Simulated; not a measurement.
# 1T-HfO2 bilayer (AA) in a perpendicular field

Wanted: the out-of-plane response of the 1T-HfO2 bilayer (AA). A positive field points along +c.

Main program and level: unnamed code; plane-wave DFT, PBE-D3(BJ), built-in PAW.

## Step 1: Set-up

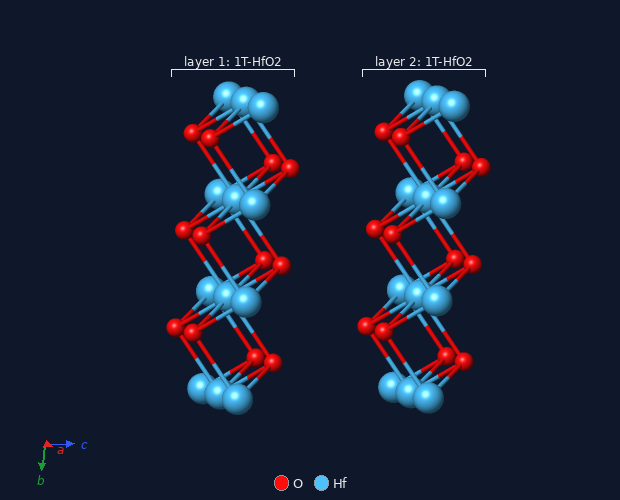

Start, viewed from the side, with the c axis across the page; oxygen red, hafnium blue. 2×3×1 cells are drawn. Some periodic images of atoms are drawn too.

The cell holds 6 atoms: 4 O and 2 Hf. Cell: a = 3.240 Å, b = 3.240 Å, c = 46.837 Å, α = 90.0°, β = 90.0°, γ = 120.0°. Regions: layer 1: 1T-HfO2, 3 atoms (2 O and 1 Hf); layer 2: 1T-HfO2, 3 atoms (2 O and 1 Hf). Vacuum lies along c.

## Step 2: Relaxation

The starting cell is a guess, so the in-plane lattice and the atoms are relaxed first, with the slab cut off from its images along the normal.

input.yaml reads:

```yaml
crystal:
  lattice:
    - [3.24, 0.0, 0.0]
    - [-1.62, 2.8059223083, 0.0]
    - [0.0, 0.0, 46.8371817536]
  atoms:
    - { symbol: O, position: [0.6666666667, 0.3333333333, 0.4152683674] }
    - { symbol: Hf, position: [0.0, 0.0, 0.4421550286] }
    - { symbol: O, position: [0.3333333333, 0.6666666667, 0.4690416898] }
    - { symbol: O, position: [0.6666666667, 0.3333333333, 0.5309583102] }
    - { symbol: Hf, position: [0.0, 0.0, 0.5578449714] }
    - { symbol: O, position: [0.3333333333, 0.6666666667, 0.5847316326] }
  periodic: [true, true, false]
kpoints:
  mp_grid: { grid: [12, 12, 1] }
hamiltonian:
  xc: pbe
  dispersion: d3bj
scf:
  occupations: { method: fermi_dirac, width: 0.05 }
  convergence: { dr2_threshold: 1.0e-09 }
relax:
  f_tol: 0.004
  max_steps: 90
  cell: {}
output:
  write_potential: true
  write_density: true
  volumetric_format: npy
```

Command:

```console
$ dft run input.yaml --threads 2 --pin off --max-ram 3072MiB --backend cpu --events-out ev --progress --plain --runs-dir out
```

Numbers of over 12 decimals in the logs are rounded to 6 here.

The log of the run:

```text
Warning: relax.cell: scf.convergence.dr2_threshold = 1e-9 eV is looser than the 1.86484539682e-10 eV advised for a relaxation that steers and ends on the stress (1e-10 eV for each atom of the cell: 6, times the square of relax.cell.stress_2d_tol = 0.05 N/m over 17.9 Å (the atoms' height at the walk's start and 5 Å past either face), 2.788e-2 GPa, over a crystal's default 0.05). What an SCF threshold leaves in a stress goes as its square root, and in the free energy as the threshold itself, and one threshold admits the most on a small cell: [figures from the program's tests cut] Set scf.convergence.dr2_threshold to 1.86484539682e-10 eV or tighter. [rest of the remark cut]
Engine: dft, aarch64-unknown-linux-gnu
Pseudopotentials: kind: paw
Pseudopotential: O, paw, valence charge 6, recommended cutoff 420 eV (normal), O.paw
Pseudopotential: Hf, paw, valence charge 26, recommended cutoff 420 eV (normal), Hf.paw
Functional definition: PBE
  parameter kappa = 0.804
  parameter beta = 0.066725
  exchange = pbe_x(kappa = kappa, mu = beta*pi^2/3)
  correlation = pbe_c(beta = beta)
Crystal: 6 atoms, lattice volume = 425.806 Å³
Basis set: ecut = 420 eV, 8473 PW (Γ), exchange–correlation on 48×48×640 points (8 copies of the dense FFT grid, shifted against one another)
Bands: 46, of which v1, the nominal top of the filled ones, is band 38 counted from 1 (37 counted from 0)
Symmetry: 12 space group operations
Space group: P-3m1 (ITA 164), of the structure as read, at distance tolerance 7.5e-5 Å
k-points: 19 of 144
Non-local potential: O, projectors of the file, l = 0: 2, l = 1: 2, l = 2: 1
Non-local potential: Hf, projectors of the file, l = 0: 3, l = 1: 2, l = 2: 2, l = 3: 3
PAW form: soft (Blöchl's): semilocal exchange-correlation on the pseudo side does not see the compensation charge
PAW one-centre angular grid: O, 110 points (default); XC on 64 Gauss nodes
PAW one-centre angular grid: Hf, 590 points (default); XC on 64 Gauss nodes
Initial density: superposition of atomic densities (neutral atoms: chi_scale 0, normalization atom), corrected by the library's trained network
Initial wavefunctions: pseudopotential atomic-orbital guess
Functional: x = pbe(κ = 0.804, μ = 0.219515), c = pbe(β = 0.066725)
SCF iter   1: F=—  HF=-33720.284219 eV  |F-HF|=—  |Δ(HF+E_count)|=         —  Δρ=1.64e-3  dr2=1.40e-2  ethr=1.77e-3  ⟨swp⟩=11.2  Hψ=4989  notcnv=0  defer=9
preconditioner: auto → Resta (q_TF=auto, 2.047 Å⁻¹)  ε∞=1.8  [insulator: Δε(μ)=3.165 eV  Ē_g=17.060 eV  σ=0.050 eV  W_gap=1.00  n_scr=30 (ndim 8)  ℏωp=15.3 eV  f_vac=0.777  D(μ)=0.00/eV (n_scr^D=0)  ε∞_Penn≈1.8  vacuum switching on, ρ_ref=2.1e-2 e/Å³]
SCF iter   2: F=—  HF=-33720.286410 eV  |F-HF|=—  |Δ(HF+E_count)|=   2.19e-3  Δρ=1.79e-3  dr2=1.99e-2  ethr=1.84e-5  ⟨swp⟩=4.0  Hψ=2606  notcnv=0  defer=50
SCF iter   3: F=—  HF=-33720.284236 eV  |F-HF|=—  |Δ(HF+E_count)|=   2.17e-3  Δρ=6.35e-4  dr2=2.52e-3  ethr=1.84e-5  ⟨swp⟩=3.1  Hψ=1659  notcnv=0  defer=50
SCF iter   4: F=—  HF=-33720.284394 eV  |F-HF|=—  |Δ(HF+E_count)|=   1.59e-4  Δρ=3.83e-4  dr2=6.62e-4  ethr=3.32e-6  ⟨swp⟩=3.2  Hψ=1694  notcnv=0  defer=50
SCF iter   5: F=—  HF=-33720.284492 eV  |F-HF|=—  |Δ(HF+E_count)|=   9.81e-5  Δρ=8.50e-5  dr2=2.23e-5  ethr=8.72e-7  ⟨swp⟩=2.8  Hψ=1284  notcnv=0  defer=50
SCF iter   6: F=—  HF=-33720.284443 eV  |F-HF|=—  |Δ(HF+E_count)|=   4.96e-5  Δρ=2.88e-5  dr2=1.56e-6  ethr=2.93e-8  ⟨swp⟩=3.1  Hψ=1943  notcnv=0  defer=50
SCF iter   7: F=—  HF=-33720.284347 eV  |F-HF|=—  |Δ(HF+E_count)|=   9.62e-5  Δρ=1.03e-5  dr2=3.29e-7  ethr=2.05e-9  ⟨swp⟩=3.1  Hψ=1920  notcnv=0  defer=50
SCF iter   8: F=—  HF=-33720.284347 eV  |F-HF|=—  |Δ(HF+E_count)|=   5.66e-8  Δρ=5.09e-6  dr2=5.75e-8  ethr=4.32e-10  ⟨swp⟩=2.8  Hψ=1890  notcnv=0  defer=50
SCF iter   9: F=—  HF=-33720.284347 eV  |F-HF|=—  |Δ(HF+E_count)|=   1.34e-8  Δρ=1.61e-6  dr2=6.20e-9  ethr=7.56e-11  ⟨swp⟩=3.0  Hψ=1835  notcnv=0  defer=49
SCF iter  10: F=—  HF=-33720.284347 eV  |F-HF|=—  |Δ(HF+E_count)|=   2.47e-8  Δρ=4.34e-7  dr2=3.90e-10  ethr=1.32e-12  ⟨swp⟩=13.7  Hψ=8517  notcnv=0
SCF iter  11: F=-33720.284347 eV  HF=-33720.284347 eV  |F-HF|=8.00e-11  |Δ(HF+E_count)|=  6.55e-10  Δρ=2.70e-7  dr2=2.97e-10  ethr=1.00e-12  ⟨swp⟩=10.3  Hψ=6167  notcnv=0
SCF 1 converged in 11 iterations: F = -33720.284347 eV  dr2 = 2.97e-10
  greatest PAW one-centre occupation: 0.999 electrons in one spin orbital (limit 2), on the Hf atom at site 4 (counted from 0), in its partial waves of l = 0
relax step   1: F+E_penalty+E_count = -33720.28434655 eV  Δ(F+E_penalty+E_count) = +0.000e0 eV  max|allowed force component| = 4.065e0 eV/Å  Δτ_max = 0.0000 Å  P = -15.348 N/m  Ω = 425.806 Å³  fix = [c, alpha, beta]  reactions: c -0.000 N/m  (11 SCF iters, accepted)
Crystal: 6 atoms, lattice volume = 423.431 Å³
Basis set: ecut = 420 eV, 8425 PW (Γ), exchange–correlation on 48×48×640 points (8 copies of the dense FFT grid, shifted against one another)
Initial density: handed on by an earlier stage of this run
Initial wavefunctions: those handed on with the density
iter 1 solved again at ethr=1.28e-3 eV; its pass at ethr=3.10e-3 eV (dr2=9.76e-1 eV) is discarded
SCF iter   1: F=—  HF=-33722.902674 eV  |F-HF|=—  |Δ(HF+E_count)|=         —  Δρ=1.45e-2  dr2=9.96e-1  ethr=1.28e-3  ⟨swp⟩=2.3  Hψ=5771  notcnv=0
preconditioner: auto → Resta (q_TF=auto, 2.049 Å⁻¹)  ε∞=1.7  [insulator: Δε(μ)=4.422 eV  Ē_g=17.701 eV  σ=0.050 eV  W_gap=1.00  n_scr=30 (ndim 8)  ℏωp=15.3 eV  f_vac=0.787  D(μ)=0.00/eV (n_scr^D=0)  ε∞_Penn≈1.7  vacuum switching on, ρ_ref=2.3e-2 e/Å³]
SCF iter   2: F=—  HF=-33722.539510 eV  |F-HF|=—  |Δ(HF+E_count)|=   3.63e-1  Δρ=4.25e-3  dr2=1.17e-1  ethr=1.28e-3  ⟨swp⟩=4.7  Hψ=1909  notcnv=0  defer=1
SCF iter   3: F=—  HF=-33722.519235 eV  |F-HF|=—  |Δ(HF+E_count)|=   2.03e-2  Δρ=3.08e-3  dr2=3.61e-2  ethr=1.54e-4  ⟨swp⟩=4.9  Hψ=2140  notcnv=0  defer=4
SCF iter   4: F=—  HF=-33722.510573 eV  |F-HF|=—  |Δ(HF+E_count)|=   8.66e-3  Δρ=8.86e-4  dr2=1.13e-3  ethr=4.75e-5  ⟨swp⟩=3.2  Hψ=2015  notcnv=0  defer=16
SCF iter   5: F=—  HF=-33722.510830 eV  |F-HF|=—  |Δ(HF+E_count)|=   2.57e-4  Δρ=2.76e-4  dr2=2.04e-4  ethr=1.49e-6  ⟨swp⟩=3.3  Hψ=1965  notcnv=0  defer=18
SCF iter   6: F=—  HF=-33722.510924 eV  |F-HF|=—  |Δ(HF+E_count)|=   9.37e-5  Δρ=2.16e-4  dr2=3.03e-4  ethr=2.69e-7  ⟨swp⟩=3.5  Hψ=1917  notcnv=0  defer=18
SCF iter   7: F=—  HF=-33722.510873 eV  |F-HF|=—  |Δ(HF+E_count)|=   5.07e-5  Δρ=4.41e-5  dr2=3.85e-6  ethr=2.69e-7  ⟨swp⟩=3.0  Hψ=1400  notcnv=0  defer=18
[...]
SCF iter  11: F=-33722.756344 eV  HF=-33722.756344 eV  |F-HF|=8.00e-11  |Δ(HF+E_count)|=   2.24e-9  Δρ=2.19e-7  dr2=1.27e-10  ethr=1.32e-12  ⟨swp⟩=13.0  Hψ=7917  notcnv=0
SCF 3 converged in 11 iterations: F = -33722.756344 eV  dr2 = 1.27e-10
relax step   3: F+E_penalty+E_count = -33722.75634439 eV  Δ(F+E_penalty+E_count) = -2.456e-1 eV  max|allowed force component| = 4.013e-1 eV/Å  Δτ_max = 0.1921 Å  P = +4.585 N/m  Ω = 420.843 Å³  energy of the carried Pulay correction = +4.067e-3 eV  fix = [c, alpha, beta]  reactions: c +0.000 N/m  (11 SCF iters, accepted)
[...]
relax step   4: F+E_penalty+E_count = -33722.79861258 eV  Δ(F+E_penalty+E_count) = -4.227e-2 eV  max|allowed force component| = 2.819e-2 eV/Å  Δτ_max = 0.1948 Å  P = -0.610 N/m  Ω = 427.002 Å³  energy of the carried Pulay correction = -9.739e-4 eV  fix = [c, alpha, beta]  reactions: c -0.000 N/m  (11 SCF iters, accepted)
[...]
relax step   5: F+E_penalty+E_count = -33722.79619879 eV  Δ(F+E_penalty+E_count) = +2.414e-3 eV  max|allowed force component| = 8.895e-2 eV/Å  Δτ_max = 0.1724 Å  P = -0.314 N/m  Ω = 426.388 Å³  energy of the carried Pulay correction = -4.745e-4 eV  fix = [c, alpha, beta]  (11 SCF iters, rejected (line search))
[...]
relax step   6: F+E_penalty+E_count = -33722.80290383 eV  Δ(F+E_penalty+E_count) = -4.291e-3 eV  max|allowed force component| = 5.375e-2 eV/Å  Δτ_max = 0.0551 Å  P = +0.275 N/m  Ω = 425.926 Å³  energy of the carried Pulay correction = -9.787e-5 eV  fix = [c, alpha, beta]  reactions: c +0.000 N/m  (11 SCF iters, accepted)
[...]
relax step   7: F+E_penalty+E_count = -33722.80351343 eV  Δ(F+E_penalty+E_count) = -6.096e-4 eV  max|allowed force component| = 3.439e-3 eV/Å  Δτ_max = 0.0213 Å  P = +0.001 N/m  Ω = 426.039 Å³  energy of the carried Pulay correction = -1.904e-4 eV  fix = [c, alpha, beta]  reactions: c +0.000 N/m  (9 SCF iters, accepted)
[...]
relax step   8: F+E_penalty+E_count = -33722.80356841 eV  Δ(F+E_penalty+E_count) = -5.498e-5 eV  max|allowed force component| = 1.275e-3 eV/Å  Δτ_max = 0.0113 Å  P = +0.013 N/m  Ω = 426.042 Å³  energy of the carried Pulay correction = -1.925e-4 eV  fix = [c, alpha, beta]  reactions: c +0.000 N/m  (8 SCF iters, accepted)
Initial wavefunctions: pseudopotential atomic-orbital guess (no wavefunctions were taken with the density)
iter 1 solved again at ethr=8.75e-8 eV; its pass at ethr=3.10e-3 eV (dr2=6.65e-5 eV) is discarded
SCF iter   1: F=—  HF=-33722.803615 eV  |F-HF|=—  |Δ(HF+E_count)|=         —  Δρ=8.88e-6  dr2=1.33e-8  ethr=8.75e-8  ⟨swp⟩=7.2  Hψ=10153  notcnv=0
eigensolver tolerance schedule: the retry pair's looser diagonalisation over-reported the residual by 5000.33 of it (diagonalisation noise at 0.16 of the residual, at the tolerance the schedule requests for it); recorded, not acted on — ethr = c·dr2/N_el stays at c = 1.0e-1
preconditioner: auto → Resta (q_TF=auto, 2.047 Å⁻¹)  ε∞=1.7  [insulator: Δε(μ)=4.698 eV  Ē_g=17.703 eV  σ=0.050 eV  W_gap=1.00  n_scr=30 (ndim 8)  ℏωp=15.3 eV  f_vac=0.798  D(μ)=0.00/eV (n_scr^D=0)  ε∞_Penn≈1.7  vacuum switching on, ρ_ref=2.3e-2 e/Å³]
SCF iter   2: F=—  HF=-33722.803698 eV  |F-HF|=—  |Δ(HF+E_count)|=   8.22e-5  Δρ=4.52e-6  dr2=9.30e-9  ethr=1.75e-11  ⟨swp⟩=6.2  Hψ=3616  notcnv=0
SCF iter   3: F=—  HF=-33722.803725 eV  |F-HF|=—  |Δ(HF+E_count)|=   2.78e-5  Δρ=2.76e-6  dr2=1.32e-9  ethr=1.22e-11  ⟨swp⟩=3.4  Hψ=1843  notcnv=0
SCF iter   4: F=-33722.803756 eV  HF=-33722.803750 eV  |F-HF|=5.69e-6  |Δ(HF+E_count)|=   2.50e-5  Δρ=8.24e-7  dr2=3.88e-10  ethr=1.32e-12  ⟨swp⟩=24.3  Hψ=9141  notcnv=0
SCF 9 converged in 4 iterations: F = -33722.803756 eV  dr2 = 3.88e-10
relax step   9: F+E_penalty+E_count = -33722.80375615 eV  Δ(F+E_penalty+E_count) = -1.877e-4 eV  max|allowed force component| = 1.286e-3 eV/Å  Δτ_max = 0.0000 Å  P = +0.034 N/m  Ω = 426.042 Å³  fix = [c, alpha, beta]  reactions: c +0.000 N/m  stress off target by 3.40e-2 N/m on what of the cell is left free  SCF on the basis re-selected at this cell (its energy is not comparable with the rows above)  (4 SCF iters)
basis re-selected at this cell: Δ(F+E_penalty+E_count) = -1.877e-4 eV, ΔP = +0.020 N/m vs the last step (what re-selecting the basis moved, of the pressure what is left beyond the Pulay correction that the steps carried, after the strain that the cell walked since its last selection, with what the two solves' SCF thresholds leave and, on support functions, any second-order correction that the steps lacked; it is no m [...]
WARN: The output density's exchange-correlation potential varies sharply where the density is thin. Do not read a vacuum level from v_tot or v_xc, or from such a field of the output density. On a cell that repeats whose density bears no net charge and no dipole along the vacuum's axis use v_es (v_loc + v_h of the components); under efield.dipole_correction with no amplitude use v_es + v_field, which holds any externa [...]
SCF converged after 4 iterations
Free energy (F): -33722.803756 eV
Harris-Foulkes:  -33722.803750 eV  (|F-HF|=5.69e-6)
Internal energy: -33722.803756 eV  (E = F + TS)
E sigma→0 (E₀):  -33722.803756 eV
Fermi energy:    -5.452913 eV
--- Per-component energies (eV) ---
  E_band       = -1635.275506
  E_kinetic    = 1540.839432
  E_local      = -525716.494146  (includes V_loc(G=0)·N_el)
  E_nonlocal   = -2294.049398
  E_hartree    = 261517.767381
  E_xc         = -894.349680
  E_vxc        = -907.725468  (∫ρ·V_xc dr)
  E_paw        = -14486.673604  (= ΣΔE_a)
  E_vpaw       = 2706.608231  (= ΣTr[D̂ρ^β])
  E_aug_tail   = 0.009845  (compensation charges beyond the density's cutoff)
  E_ewald      = 246610.992756
  E_disp       = -0.846342  (pairwise vdW)
  E_smearing   = -0.000000  (= −TS)
  E_closure    = -0.000000  (closes the sum)
  Σ components = -33722.803756   (vs F -33722.803756, Δ=0.00e0)
--- Forces (eV/Å), atoms counted from 1 ---
  atom   1  O     -0.00000000    -0.00000000    -0.00128561
  atom   2  Hf     0.00000000     0.00000000    -0.00063673
  atom   3  O      0.00000000     0.00000000     0.00079712
  atom   4  O     -0.00000000    -0.00000000    -0.00079712
  atom   5  Hf    -0.00000000    -0.00000000     0.00063673
  atom   6  O      0.00000000     0.00000000     0.00128561
  max |Σ_I F_I| component: 9.40e-18 eV/Å
--- 2D stress c σ (N/m, compression-positive) ---
        0.033957       0.000000      -0.000000
        0.000000       0.033957      -0.000000
       -0.000000      -0.000000       0.000000
  P = ½ c Tr σ = 0.0340 N/m
--- Band table (eV; the first three rows and the last of 19) ---
  k-point 0: bands = [... 34 lower, -8.0995, -8.0995, -8.0673, -8.0673, -2.7362, -2.7362, -2.6965, -2.6965, ... 4 higher]
  k-point 1: bands = [... 34 lower, -8.3600, -8.2056, -8.1664, -8.0520, -2.7532, -2.7049, -2.5696, -2.5310, ... 4 higher]
  k-point 2: bands = [... 34 lower, -8.4543, -8.4035, -8.2490, -7.9249, -2.8460, -2.7350, -2.1448, -2.1096, ... 4 higher]
  k-point 18: bands = [... 34 lower, -8.9108, -8.9108, -8.6113, -8.4575, -2.9955, -2.6010, -1.4915, -1.4915, ... 4 higher]
  ° read free of the cell's end (the report's vacuum.weakly_bound_levels)
--- Relaxed structure (8 steps of the walk, 7 accepted, 1 SCFs on fresh bases) ---
  F+E_penalty+E_count = -33722.80375615 eV   max|allowed force component| = 1.286e-3 eV/Å   (the final SCF, on the basis selected at the relaxed cell)
  cell:  # Å, volume = 426.0420 Å³
    - [3.240899, 0, 0]
    - [-1.620450, 2.806701, 0]
    - [0, 0, 46.8371817536]
  atoms:
    - { symbol: O, position: [0.666667, 0.333333, 0.429039] }
    - { symbol: Hf, position: [-4.105069175752557e-18, 0, 0.449828] }
    - { symbol: O, position: [0.333333, 0.666667, 0.470576] }
    - { symbol: O, position: [0.666667, 0.333333, 0.529424] }
    - { symbol: Hf, position: [4.105069175752557e-18, 0, 0.550172] }
    - { symbol: O, position: [0.333333, 0.666667, 0.570961] }
```

Run time: 3.6 min. Hardware: 2 threads of Arm Neoverse N1, shared host; peak memory 0.8 GiB.

Relaxation path:

```
step  energy less that of the first step (eV)  largest force component (eV/Å)  volume (Å³)
   1                                   0.0000                          4.0649       425.81
   2                                  -2.2264                          1.4585       423.43
   3                                  -2.4720                          0.4013       420.84
   4                                  -2.5143                          0.0282       427.00
   5                                  -2.5119                          0.0890       426.39
   6                                  -2.5186                          0.0538       425.93
   7                                  -2.5192                          0.0034       426.04
   8                                  -2.5192                          0.0013       426.04
  9*                                  -2.5194                          0.0013       426.04
```

Relaxation steps marked * repeat the geometry before them on a plane-wave basis chosen anew for their cell, so energy and pressure can jump there. Relaxation step 5 was tried and not accepted.

Forces are held to the 12 operations that the run works with; a distortion that breaks them can't arise in this run.

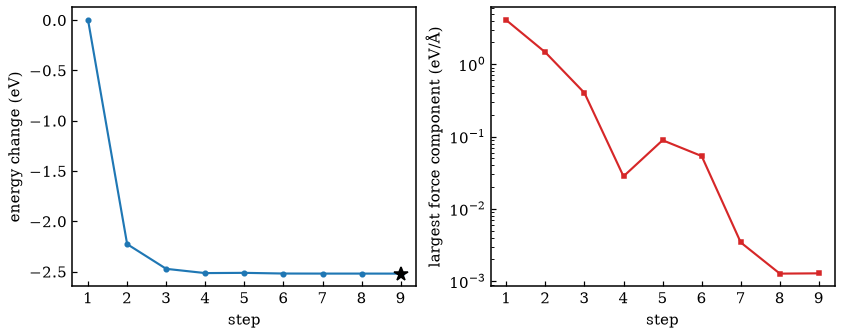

Energy and largest force along the relaxation. Stars mark steps on a basis chosen anew.

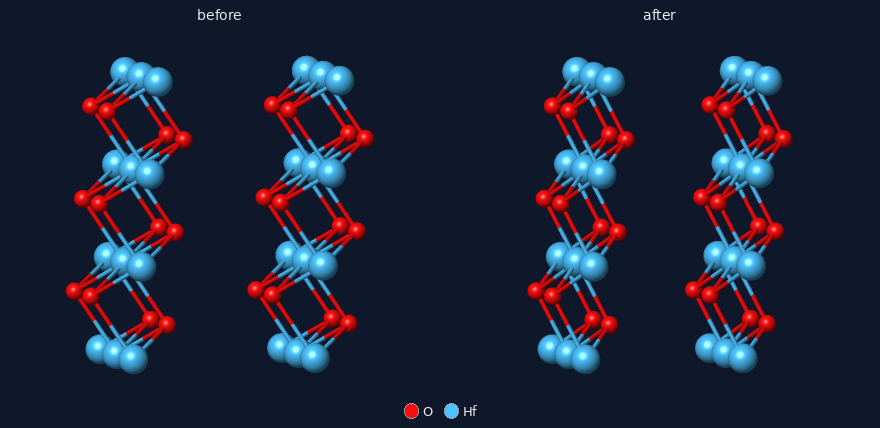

Before and after, at one scale.

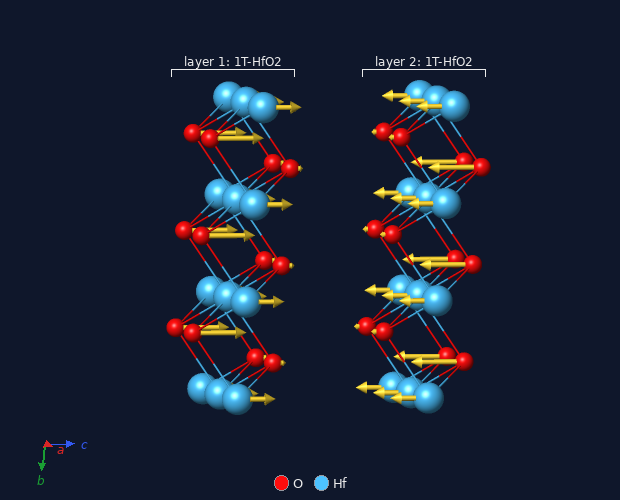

Displacements in the relaxation, exaggerated, measured against the changing cell; the longest in the cell stands for 0.64 Å. 2×3×1 cells are drawn. Some periodic images of atoms are drawn too.

```
cell as run  before  after  change
      a (Å)   3.240  3.241  +0.0 %
      b (Å)   3.240  3.241  +0.0 %
```

The atoms that moved most (Å, along periodic axes as changes of fractional coordinates times the final cell, across vacuum about the mean position):

```
atom     dx     dy      dz  length
  O1  0.000  0.000   0.645   0.645
  O6  0.000  0.000  -0.645   0.645
 Hf5  0.000  0.000  -0.359   0.359
 Hf2  0.000  0.000   0.359   0.359
  O4  0.000  0.000  -0.072   0.072
  O3  0.000  0.000   0.072   0.072
```

Final coordinates:

```cif
data_structure
_symmetry_space_group_name_H-M 'P 1'
_symmetry_Int_Tables_number 1
_cell_length_a 3.2409
_cell_length_b 3.2409
_cell_length_c 46.8372
_cell_angle_alpha 90.000
_cell_angle_beta 90.000
_cell_angle_gamma 120.000
_cell_volume 426.04
loop_
_atom_site_label
_atom_site_type_symbol
_atom_site_fract_x
_atom_site_fract_y
_atom_site_fract_z
_atom_site_occupancy
O1 O 0.66667 0.33333 0.42904 1
Hf2 Hf 0.00000 0.00000 0.44983 1
O3 O 0.33333 0.66667 0.47058 1
O4 O 0.66667 0.33333 0.52942 1
Hf5 Hf 0.00000 0.00000 0.55017 1
O6 O 0.33333 0.66667 0.57096 1
```

This step gave:

```yaml
gap_on_the_k_mesh: 4.698 eV
```

The lattice constant a goes from 3.240 to 3.241 Å.

(Part 1 of 4 ends here.)

[Logs are printed without paths, hosts, clocks, repeated set-up lines and the standing remarks that a program may print on its own settings, such as how far it seeks lower states.]

[Hosts, paths, dates, database ids (printed as entryN), source tags and the programs' standing remarks are cut or masked in the printed files.]

[Maps of the electrostatic potential energy from the program leave out the sawtooth potential of an applied field or a dipole correction, so their vacuum need not be flat; planar profiles and work functions include it.]
